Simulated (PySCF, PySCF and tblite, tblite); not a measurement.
# C7H11N: a path driven as ring inversion, and NMR exchange, part 2 of 2

PySCF and tblite. Atoms count from 0. The steps go on from the part before.

## (11) Shieldings, saddle of leg 2: PBE0/pcSseg-1

The job: settings as JSON, then the geometry in Å.

```
{"job": {"kind": "nmr", "xc": "PBE0", "basis": "pcSseg-1", "pop": false}, "charge": 0, "multiplicity": 1}
C      2.870231     0.858929    -1.493273
N      2.158462     0.587459    -0.615084
C      1.273693     0.261971     0.430206
C      0.771419    -1.187071     0.214082
C     -0.747124    -1.441616     0.079450
C     -1.657109    -0.213941    -0.078627
C     -0.898038     1.015324    -0.554586
C      0.176415     1.330115     0.474870
H      1.861264     0.314050     1.356334
H      1.257123    -1.552412    -0.693818
H      1.149784    -1.801088     1.032601
H     -0.888345    -2.091681    -0.785333
H     -1.085412    -2.005190     0.950431
H     -2.118786     0.027136     0.882154
H     -2.463630    -0.451796    -0.773852
H     -1.583586     1.858333    -0.654684
H     -0.438358     0.834324    -1.528194
H      0.630345     2.305553     0.285397
H     -0.268348     1.351601     1.471927
```

What it wrote:

```text
coarse grid: 15488 points
cycle   1  E = -327.5391178266  dE =  9.912e-01  |g| = 3.955e-01  |ddm| = 3.838e+00
cycle   2  E = -327.5327490874  dE =  6.369e-03  |g| = 4.373e-01  |ddm| = 7.483e-01
cycle   3  E = -327.5793623655  dE = -4.661e-02  |g| = 7.760e-02  |ddm| = 4.020e-01
cycle   4  E = -327.5800576665  dE = -6.953e-04  |g| = 5.184e-02  |ddm| = 7.332e-02
cycle   5  E = -327.5805887383  dE = -5.311e-04  |g| = 1.048e-02  |ddm| = 3.708e-02
cycle   6  E = -327.5806132884  dE = -2.455e-05  |g| = 2.320e-03  |ddm| = 1.149e-02
cycle   7  E = -327.5806145524  dE = -1.264e-06  |g| = 4.800e-04  |ddm| = 2.202e-03
final grid: 148544 points
cycle   8  E = -327.6305078710  dE = -5.150e-05  |g| = 8.290e-03  |ddm| = 3.707e-02
cycle   9  E = -327.6304994268  dE =  8.444e-06  |g| = 1.024e-02  |ddm| = 1.612e-02
cycle  10  E = -327.6305254262  dE = -2.600e-05  |g| = 1.360e-03  |ddm| = 9.240e-03
cycle  11  E = -327.6305257650  dE = -3.388e-07  |g| = 6.723e-04  |ddm| = 1.433e-03
cycle  12  E = -327.6305258579  dE = -9.298e-08  |g| = 7.952e-05  |ddm| = 4.348e-04
cycle  13  E = -327.6305258593  dE = -1.314e-09  |g| = 2.406e-05  |ddm| = 9.225e-05
cycle  14  E = -327.6305258594  dE = -1.331e-10  |g| = 4.884e-06  |ddm| = 2.727e-05
converged SCF energy = -327.6305258594

GIAO shielding tensors (ppm)
atom      isotropic    diamagn.    paramagn.     s11        s22        s33       span
  0 C        9.297     260.360    -251.063   -119.595   -103.425    250.911    370.506
  1 N       53.360     335.637    -282.276   -125.230    -73.056    358.366    483.596
  2 C      142.517     245.890    -103.373    126.746    138.491    162.313     35.567
  3 C      159.141     243.584     -84.443    134.275    162.941    180.208     45.932
  4 C      170.076     243.609     -73.533    154.751    176.539    178.938     24.188
  5 C      161.174     246.047     -84.873    153.742    160.229    169.551     15.809
  6 C      166.213     246.399     -80.187    162.268    165.024    171.346      9.078
  7 C      149.550     246.129     -96.579    141.374    144.348    162.929     21.555
  8 H       27.833      28.975      -1.142     24.104     26.231     33.164      9.060
  9 H       29.609      30.106      -0.497     24.487     29.681     34.660     10.172
 10 H       29.372      29.333       0.039     23.756     29.013     35.347     11.592
 11 H       29.781      29.312       0.469     23.996     28.836     36.510     12.513
 12 H       30.070      29.233       0.837     24.308     28.732     37.172     12.864
 13 H       30.436      30.247       0.189     25.857     28.740     36.710     10.852
 14 H       29.789      29.279       0.511     24.859     27.750     36.759     11.900
 15 H       30.203      29.586       0.616     25.021     27.861     37.726     12.705
 16 H       30.007      30.714      -0.707     26.493     28.619     34.909      8.416
 17 H       29.607      30.056      -0.450     25.509     27.875     35.435      9.926
 18 H       30.423      30.786      -0.363     26.693     28.503     36.073      9.380
```

Run time: 22 s. Hardware: 1 thread of Arm Neoverse V2, shared host; peak memory 0.88 GiB.

This run: HOMO -8.39 eV, LUMO 0.64 eV; dipole 3.96 D.

## (12) Shieldings, end: PBE0/pcSseg-1

The job: settings as JSON, then the geometry in Å.

```
{"job": {"kind": "nmr", "xc": "PBE0", "basis": "pcSseg-1", "pop": false}, "charge": 0, "multiplicity": 1}
C      2.287052     0.278331    -2.009854
N      1.849371     0.246404    -0.933287
C      1.299800     0.204388     0.357039
C      0.645177    -1.160911     0.604849
C     -0.572339    -1.355276    -0.294429
C     -1.582469    -0.232454    -0.078055
C     -0.936686     1.119358    -0.367345
C      0.278320     1.336052     0.530373
H      2.129555     0.347646     1.063830
H      1.375709    -1.952753     0.424219
H      0.342616    -1.209121     1.653164
H     -0.252806    -1.359223    -1.339055
H     -1.032050    -2.321986    -0.080709
H     -1.936710    -0.254291     0.955784
H     -2.444424    -0.378597    -0.731354
H     -1.657027     1.923319    -0.204860
H     -0.623790     1.155400    -1.413438
H      0.751682     2.292468     0.296614
H     -0.033473     1.356915     1.576954
```

What it wrote:

```text
coarse grid: 15488 points
cycle   1  E = -327.5572075312  dE =  1.012e+00  |g| = 3.991e-01  |ddm| = 3.832e+00
cycle   2  E = -327.5504785375  dE =  6.729e-03  |g| = 4.420e-01  |ddm| = 7.577e-01
cycle   3  E = -327.5987413351  dE = -4.826e-02  |g| = 6.702e-02  |ddm| = 4.060e-01
cycle   4  E = -327.5992576340  dE = -5.163e-04  |g| = 4.514e-02  |ddm| = 6.587e-02
cycle   5  E = -327.5996423951  dE = -3.848e-04  |g| = 1.206e-02  |ddm| = 3.283e-02
cycle   6  E = -327.5996738874  dE = -3.149e-05  |g| = 2.401e-03  |ddm| = 1.193e-02
cycle   7  E = -327.5996752389  dE = -1.352e-06  |g| = 4.538e-04  |ddm| = 2.278e-03
final grid: 148544 points
cycle   8  E = -327.6498178189  dE = -7.640e-05  |g| = 8.517e-03  |ddm| = 4.476e-02
cycle   9  E = -327.6498095771  dE =  8.242e-06  |g| = 1.041e-02  |ddm| = 1.647e-02
cycle  10  E = -327.6498361966  dE = -2.662e-05  |g| = 1.611e-03  |ddm| = 9.455e-03
cycle  11  E = -327.6498366581  dE = -4.615e-07  |g| = 7.877e-04  |ddm| = 1.664e-03
cycle  12  E = -327.6498367865  dE = -1.284e-07  |g| = 9.459e-05  |ddm| = 5.132e-04
cycle  13  E = -327.6498367883  dE = -1.802e-09  |g| = 2.858e-05  |ddm| = 1.079e-04
cycle  14  E = -327.6498367885  dE = -1.947e-10  |g| = 5.192e-06  |ddm| = 3.416e-05
converged SCF energy = -327.6498367885

GIAO shielding tensors (ppm)
atom      isotropic    diamagn.    paramagn.     s11        s22        s33       span
  0 C        6.261     260.894    -254.632   -121.539   -112.318    252.641    374.180
  1 N       64.541     336.285    -271.744    -92.713    -66.726    353.060    445.773
  2 C      139.318     247.750    -108.431    120.532    133.168    164.254     43.722
  3 C      151.001     246.331     -95.330    142.834    150.070    160.098     17.263
  4 C      163.028     246.504     -83.475    154.793    162.070    172.221     17.428
  5 C      156.951     247.306     -90.354    153.026    156.234    161.595      8.569
  6 C      163.009     246.495     -83.486    154.782    162.027    172.219     17.437
  7 C      150.995     246.330     -95.335    142.811    150.071    160.102     17.291
  8 H       27.860      29.178      -1.318     23.565     26.496     33.519      9.953
  9 H       29.692      29.703      -0.011     25.369     27.577     36.132     10.763
 10 H       30.327      30.752      -0.425     26.977     27.836     36.167      9.191
 11 H       29.689      30.827      -1.138     26.417     28.280     34.370      7.953
 12 H       30.116      29.412       0.704     24.932     27.805     37.611     12.679
 13 H       30.576      30.496       0.081     26.804     28.476     36.449      9.645
 14 H       29.874      29.480       0.394     25.132     27.562     36.928     11.796
 15 H       30.114      29.400       0.715     24.932     27.804     37.607     12.676
 16 H       29.688      30.816      -1.128     26.418     28.272     34.374      7.957
 17 H       29.691      29.693      -0.003     25.369     27.576     36.127     10.758
 18 H       30.324      30.743      -0.419     26.969     27.835     36.167      9.198
```

Wall time 22 s (1 thread of Arm Neoverse V2, shared host); peak memory 0.88 GiB.

Key values: HOMO -8.49 eV, LUMO 0.66 eV; dipole 3.77 D.

## (13) Single-point energy, saddle of leg 1: PBE0/pcSseg-1

The job: settings as JSON, then the geometry in Å.

```
{"job": {"kind": "sp", "xc": "PBE0", "basis": "pcSseg-1", "pop": false}, "charge": 0, "multiplicity": 1}
C      2.832124     0.463945    -1.690036
N      2.138601     0.342446    -0.764950
C      1.277172     0.191732     0.339219
C      0.709402    -1.249042     0.297781
C     -0.812189    -1.342587     0.269405
C     -1.378898    -0.267936    -0.646749
C     -1.189651     1.076762     0.039113
C      0.285300     1.385066     0.334212
H      1.914465     0.290415     1.227322
H      1.097551    -1.726974    -0.605875
H      1.095822    -1.811372     1.149605
H     -1.096145    -2.339217    -0.072734
H     -1.219915    -1.206420     1.273728
H     -2.440616    -0.440265    -0.830041
H     -0.860023    -0.284370    -1.607250
H     -1.752277     1.060103     0.975688
H     -1.605013     1.877173    -0.575177
H      0.653682     2.091979    -0.413284
H      0.350608     1.888563     1.300023
```

What it wrote:

```text
coarse grid: 15488 points
cycle   1  E = -327.5370869230  dE =  9.936e-01  |g| = 3.990e-01  |ddm| = 3.846e+00
cycle   2  E = -327.5297828972  dE =  7.304e-03  |g| = 4.453e-01  |ddm| = 7.542e-01
cycle   3  E = -327.5779827270  dE = -4.820e-02  |g| = 8.065e-02  |ddm| = 4.053e-01
cycle   4  E = -327.5787312211  dE = -7.485e-04  |g| = 5.374e-02  |ddm| = 7.487e-02
cycle   5  E = -327.5793075384  dE = -5.763e-04  |g| = 1.011e-02  |ddm| = 3.854e-02
cycle   6  E = -327.5793303866  dE = -2.285e-05  |g| = 2.332e-03  |ddm| = 1.139e-02
cycle   7  E = -327.5793316537  dE = -1.267e-06  |g| = 4.851e-04  |ddm| = 2.164e-03
final grid: 148544 points
cycle   8  E = -327.6295168296  dE = -6.094e-05  |g| = 7.998e-03  |ddm| = 4.205e-02
cycle   9  E = -327.6295095308  dE =  7.299e-06  |g| = 9.753e-03  |ddm| = 1.544e-02
cycle  10  E = -327.6295332041  dE = -2.367e-05  |g| = 1.256e-03  |ddm| = 8.834e-03
cycle  11  E = -327.6295334756  dE = -2.715e-07  |g| = 6.870e-04  |ddm| = 1.417e-03
cycle  12  E = -327.6295335732  dE = -9.755e-08  |g| = 8.587e-05  |ddm| = 4.458e-04
cycle  13  E = -327.6295335747  dE = -1.509e-09  |g| = 2.523e-05  |ddm| = 9.271e-05
cycle  14  E = -327.6295335748  dE = -1.432e-10  |g| = 4.963e-06  |ddm| = 2.679e-05
converged SCF energy = -327.6295335748
```

It took 11 s on 1 thread of Arm Neoverse V2, shared host; peak memory 0.65 GiB.

In short: HOMO -8.36 eV, LUMO 0.63 eV; dipole 4.02 D.

**Single-point energy, minimum 1: PBE0/pcSseg-1**

The job: settings as JSON, then the geometry in Å.

```
{"job": {"kind": "sp", "xc": "PBE0", "basis": "pcSseg-1", "pop": false}, "charge": 0, "multiplicity": 1}
C      1.990686     0.622640    -2.179109
N      1.680761     0.427448    -1.075774
C      1.299770     0.189985     0.254771
C      0.752967    -1.243658     0.411606
C     -0.776298    -1.281805     0.347865
C     -1.282379    -0.270657    -0.674601
C     -0.992454     1.160715    -0.204245
C      0.255287     1.224787     0.685049
H      2.206322     0.307276     0.864078
H      1.170283    -1.862020    -0.386552
H      1.093847    -1.657012     1.362358
H     -1.101079    -2.287870     0.078234
H     -1.201841    -1.049463     1.326112
H     -2.353991    -0.397396    -0.833828
H     -0.783631    -0.457263    -1.627633
H     -1.841940     1.549084     0.360304
H     -0.855946     1.803086    -1.075460
H      0.689186     2.225779     0.643963
H     -0.005433     1.017474     1.724171
```

What it wrote:

```text
coarse grid: 15488 points
cycle   1  E = -327.5466193323  dE =  1.005e+00  |g| = 3.959e-01  |ddm| = 3.865e+00
cycle   2  E = -327.5403555897  dE =  6.264e-03  |g| = 4.370e-01  |ddm| = 7.552e-01
cycle   3  E = -327.5874333409  dE = -4.708e-02  |g| = 6.815e-02  |ddm| = 4.079e-01
cycle   4  E = -327.5879688428  dE = -5.355e-04  |g| = 4.571e-02  |ddm| = 6.628e-02
cycle   5  E = -327.5883652527  dE = -3.964e-04  |g| = 1.190e-02  |ddm| = 3.368e-02
cycle   6  E = -327.5883958040  dE = -3.055e-05  |g| = 2.447e-03  |ddm| = 1.215e-02
cycle   7  E = -327.5883972063  dE = -1.402e-06  |g| = 4.438e-04  |ddm| = 2.289e-03
final grid: 148544 points
cycle   8  E = -327.6394320667  dE = -6.842e-05  |g| = 8.399e-03  |ddm| = 4.158e-02
cycle   9  E = -327.6394236799  dE =  8.387e-06  |g| = 1.034e-02  |ddm| = 1.639e-02
cycle  10  E = -327.6394499138  dE = -2.623e-05  |g| = 1.577e-03  |ddm| = 9.626e-03
cycle  11  E = -327.6394503522  dE = -4.384e-07  |g| = 7.815e-04  |ddm| = 1.647e-03
cycle  12  E = -327.6394504784  dE = -1.262e-07  |g| = 8.747e-05  |ddm| = 4.993e-04
cycle  13  E = -327.6394504799  dE = -1.552e-09  |g| = 2.658e-05  |ddm| = 1.032e-04
cycle  14  E = -327.6394504801  dE = -1.653e-10  |g| = 4.914e-06  |ddm| = 3.177e-05
converged SCF energy = -327.6394504801
```

Wall time 12 s (1 thread of Arm Neoverse V2, shared host); peak memory 0.67 GiB.

Key values: HOMO -8.43 eV, LUMO 0.61 eV; dipole 3.81 D.

## (14) The path in numbers

The job: settings as JSON, then the geometry in Å.

```
{"job": {"smiles": "[C-]#[N+]C1CCCCC1", "charge": 0, "mult": 1, "motion": "ring", "what": "6-membered ring", "atoms": [2, 3, 4, 5, 6, 7], "ring": [2, 3, 4, 5, 6, 7], "study": "path", "level": {"kind": "nmr", "xc": "PBE0", "basis": "pcSseg-1"}, "fields": [360, 500, 600], "first": 5, "seed": 656, "kind": "path"}, "charge": 0, "multiplicity": 1}
C      3.630705     0.598721    -0.224770
N      2.520419     0.424905     0.073465
C      1.173083     0.212550     0.401099
C      0.720800    -1.159952    -0.108081
C     -0.748235    -1.387132     0.234052
C     -1.615873    -0.283962    -0.365268
C     -1.161186     1.083740     0.136344
C      0.306240     1.320383    -0.206273
H      1.091453     0.242217     1.496575
H      0.860374    -1.199004    -1.191194
H      1.341580    -1.939580     0.339144
H     -1.064370    -2.359994    -0.146449
H     -0.871188    -1.396687     1.319896
H     -2.661456    -0.448353    -0.098430
H     -1.539900    -0.314225    -1.454586
H     -1.294159     1.136284     1.219771
H     -1.771631     1.868727    -0.313465
H      0.439523     1.319166    -1.290889
H      0.634018     2.291447     0.171597
```

What it wrote:

```text
stationary points (kcal/mol above the start)
  n  kind          group   xTB      DFT    lowest mode
  0  minimum      Cs       0.00     0.00     113.4
  1  saddle       C1      10.22    12.54    -124.5
  2  intermediate C1       5.37     5.84      93.4
  3  saddle       C1      10.55    11.90    -198.5
  4  minimum      Cs       0.32    -0.61     112.5

GFN2-xTB energies: T/K, barrier G, reaction G (kcal/mol), k forward, k back (1/s)
 150.00    10.44     0.38    0.00281     0.0102
 200.00    10.45     0.40       21.3       57.5
 250.00    10.49     0.41   4.45e+03   1.02e+04
 298.15    10.55     0.43   1.39e+05   2.85e+05
 350.00    10.63     0.45   1.94e+06   3.69e+06
 400.00    10.74     0.47   1.28e+07   2.31e+07
 500.00    10.99     0.51   1.78e+08   2.96e+08

PBE0/pcSseg-1 + D3(BJ) energies: T/K, barrier G, reaction G (kcal/mol), k forward, k back (1/s)
 150.00    12.46    -0.55   3.97e-06   6.26e-07
 200.00    12.49    -0.54      0.159     0.0411
 250.00    12.55    -0.52       90.2       31.4
 298.15    12.63    -0.51   5.34e+03   2.27e+03
 350.00    12.73    -0.49   1.22e+05   6.04e+04
 400.00    12.86    -0.47   1.14e+06   6.35e+05
 500.00    13.15    -0.43   2.59e+07   1.68e+07
```

Barriers by level (kcal/mol; entropies in cal/(mol K)). Zero-point and thermal terms come from xTB in every row. ΔG‡ leaves symmetry out; the rate counts equivalent paths (a factor of 2) and all 2 saddles; effective ΔG‡, where given, is the barrier that would give that rate by Eyring's equation alone:

```csv
level,ΔE‡,with zero-point,ΔH‡,ΔS‡,ΔG‡ (298 K),ΔE of reaction,k at 298 K (1/s),effective ΔG‡
GFN2-xTB,10.55,10.54,10.30,-0.9,10.55,0.32,1.4e+05,10.44
PBE0/pcSseg-1 + D3(BJ),12.55,12.51,12.24,-1.3,12.63,-0.61,5.3e+03,12.37
```

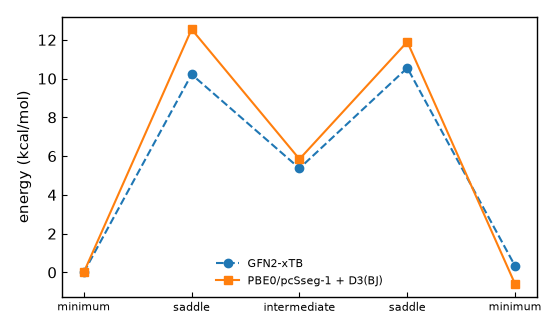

The xTB stationary points, at both levels.

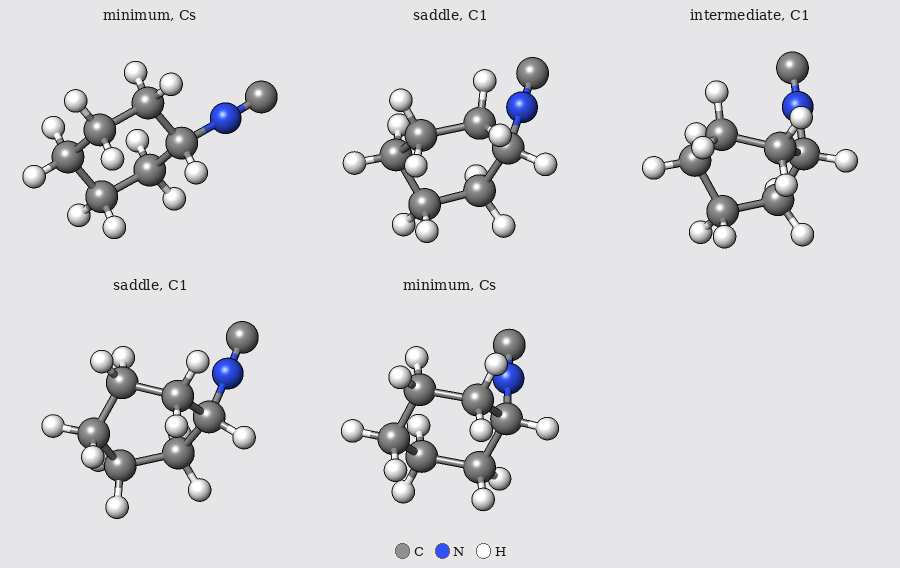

The stationary points in order.

Sites that the driver pairs across this motion, and where their lines would merge (no couplings; faster rotations or exchange between molecules can average them sooner):

```csv
nucleus,sites: shielding (ppm),proton frequency (MHz),spread (Hz),coalescence (K),lines at 298 K
¹³C,"C4, C6: 158.1; C4, C6 (end): 163.0",600,742,281,–
¹H,"H10, H18: 29.40; H10, H18 (end): 30.32",600,553,278,–
¹³C,"C3, C7: 147.7; C3, C7 (end): 151.0",600,501,276,–
¹H,H14: 30.58; H14 (end): 29.87,600,421,274,–
¹³C,C2: 136.5; C2 (end): 139.3,600,421,274,–
¹H,H8: 28.55; H8 (end): 27.86,600,412,274,–
¹H,H13: 30.01; H13 (end): 30.58,600,341,272,–
¹H,"H9, H17: 30.20; H9, H17 (end): 29.69",600,302,270,–
```

Rows that set an atom against itself at the end compare its shielding in the two forms.

## (15) What came out

What follows sums up all 2 parts.

| quantity | value |
| --- | --- |
| barrier (PBE0/pcSseg-1 + D3(BJ)) | ΔE‡ 12.6, ΔG‡(298 K) 12.6 kcal/mol |
| barrier (GFN2-xTB) | ΔE‡ 10.6 kcal/mol |
| rate at 298 K | 5.3e+03 s⁻¹ |
| end of the path | -0.6 kcal/mol from the start |

**Reading.** DFT puts the top 12.6 kcal/mol above the start (xTB: 10.6); the rate from the DFT barrier is 5.3e+03 s⁻¹ at 298 K. An error of 1.4 kcal/mol changes that rate tenfold. It was not proven that each saddle links the two ends.
